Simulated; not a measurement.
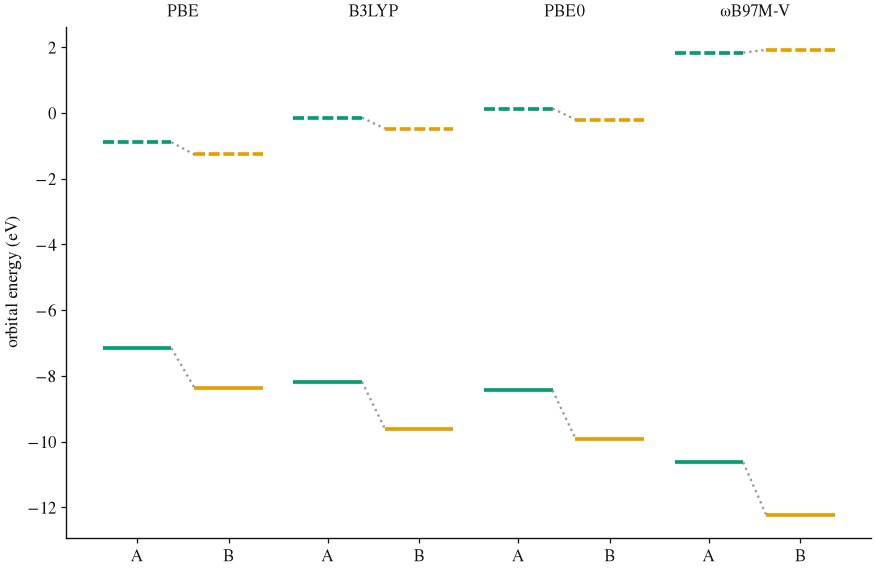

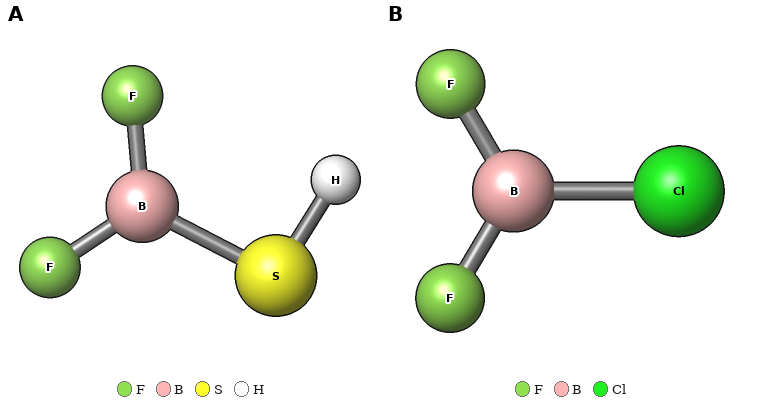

One change: A, BHSF₂ (SMILES FB(F)S), becomes B, BClF₂ (SMILES FB(F)Cl). SH on B is replaced by Cl. HOMO (solid) and LUMO (dashed) computed in def2-TZVPP at PBE0-D4/def2-TZVP geometries, both minima by their frequencies, gas phase. Empty levels above zero depend strongly on the basis.

> What does the change do to HOMO and LUMO?

PBE: the HOMO falls by 1.20 eV, the LUMO falls by 0.38 eV, and the separation goes from 6.27 to 7.09 eV. B3LYP: the HOMO falls by 1.43 eV, the LUMO falls by 0.33 eV, and the separation goes from 8.04 to 9.13 eV. PBE0: the HOMO falls by 1.47 eV, the LUMO falls by 0.34 eV, and the separation goes from 8.58 to 9.71 eV. ωB97M-V: the HOMO falls by 1.60 eV, the LUMO rises by 0.09 eV, and the separation goes from 12.46 to 14.14 eV.

> Do the functionals agree on the effect?

Not on every direction; the HOMO shift lies between −1.60 and −1.20 eV and the LUMO shift between −0.38 and 0.09 eV, while the separations themselves differ by up to 7.1 eV between functionals.
